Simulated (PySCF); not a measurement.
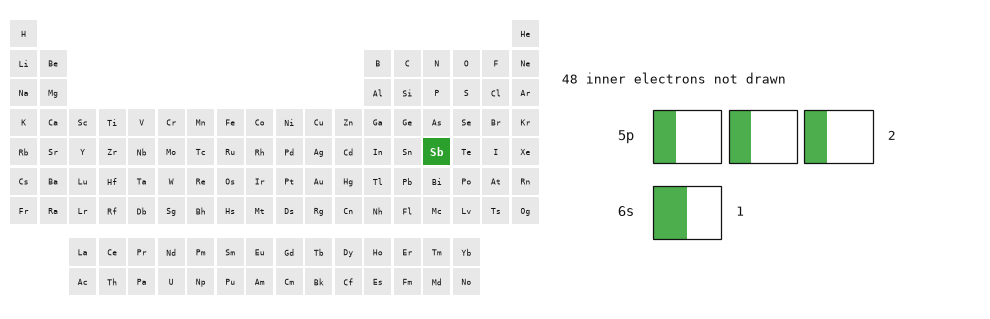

**Figure 1.** Left, the place of antimony in the periodic table; right, the outer shells of the nominal configuration: a box for each of the 2l + 1 orbitals, shaded by the share of the shell that is filled, with the electron count at the right.

Atomic calculation for Sb

- system: Sb, configuration 1s2 2s2 2p6 3s2 3p6 3d10 4s2 4p6 4d10 5s2 5p2 6s1, multiplicity 4.
- method: unrestricted PBE0, aug-cc-pVQZ-DK3, spin-free X2C-1e, Gaussian nucleus (PySCF)

## The input
```python
from pyscf import gto, scf, dft, mp, cc
import basis_set_exchange as bse
mol = gto.M(atom="Sb 0 0 0", charge=0, spin=3, symmetry="D2h",
            basis=gto.basis.parse(bse.get_basis("aug-cc-pVQZ-DK3", elements=["Sb"], fmt="nwchem")),
            nucmod="G")
mf = dft.UKS(mol, xc="PBE0").sfx2c1e()
mf.irrep_nelec = {'Ag': (10, 9), 'B1g': (2, 2), 'B2g': (2, 2), 'B3g': (2, 2), 'B1u': (4, 3), 'B2u': (4, 3), 'B3u': (3, 3)}
mf.kernel()
```

The script is an equivalent of what the driver set up; the driver started from orbitals of its own, so the log can be shorter than this script's would be, and it computed the properties (radii, ⟨L²⟩, response) afterwards. It held the occupations shell by shell, which the script's counts by irreducible representation don't always enforce.

Hardware: 1 CPU thread, shared host.

## The program's output (extracts)
```
damping factor = 0
level_shift factor = 0
DIIS = <class 'pyscf.scf.diis.CDIIS'>
diis_start_cycle = 1
diis_space = 10
diis_damp = 0
SCF conv_tol = 1e-09
SCF conv_tol_grad = None
number electrons alpha = 27  beta = 24
XC functionals = PBE0
    C. Adamo and V. Barone.,  J. Chem. Phys. 110, 6158 (1999)
    M. Ernzerhof and G. E. Scuseria.,  J. Chem. Phys. 110, 5029 (1999)
cycle= 1 E= -6479.94619236049  delta_E= -0.00697  |g|= 0.0151  |ddm|= 1.43
cycle= 2 E= -6479.94639266251  delta_E= -0.0002  |g|= 0.0027  |ddm|= 0.232
cycle= 3 E= -6479.94644688554  delta_E= -5.42e-05  |g|= 0.00136  |ddm|= 0.0825
cycle= 4 E= -6479.94647770591  delta_E= -3.08e-05  |g|= 0.000621  |ddm|= 0.0692
cycle= 5 E= -6479.94648418679  delta_E= -6.48e-06  |g|= 0.000297  |ddm|= 0.0297
cycle= 6 E= -6479.94648482445  delta_E= -6.38e-07  |g|= 3.29e-05  |ddm|= 0.0107
cycle= 7 E= -6479.94648482906  delta_E= -4.61e-09  |g|= 4.9e-06  |ddm|= 0.00114
cycle= 8 E= -6479.94648482915  delta_E= -9.28e-11  |g|= 6.61e-07  |ddm|= 0.000236
converged SCF energy = -6479.94648482915  <S^2> = 3.7528384  2S+1 = 4.0014189
```

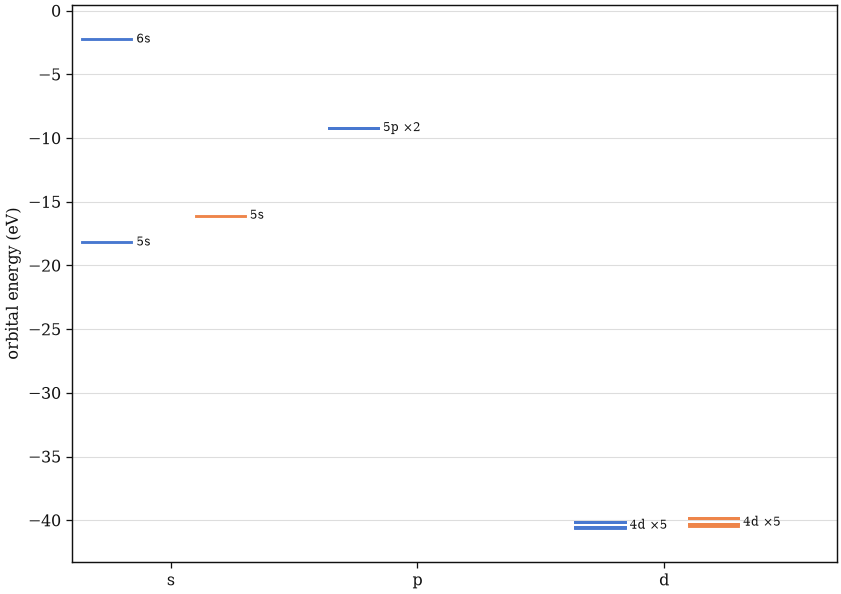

**Figure 2.** Orbital energies of the mean field, from the top down to −40.6 eV, by angular momentum, α spin at the left of each column and β at the right; ×n counts the orbitals under one label. Empty levels that the record names by l alone aren't drawn. The highest filled orbital is 6s α at −2.26 eV, the lowest empty one p α at −7.08 eV.

## Key numbers

| quantity | value |
| --- | --- |
| outcome | converged |
| total energy | −6479.9465 hartree |
| ⟨S²⟩ | 3.753 |
| ⟨L²⟩ | 2.10 |
| SCF iterations | 8 |
| CPU time | 3.8 s (integrals apart) |

## Remarks

The driver held the occupations shell by shell, and empty p levels lie below the filled 6s. This is not the ground configuration of the species.
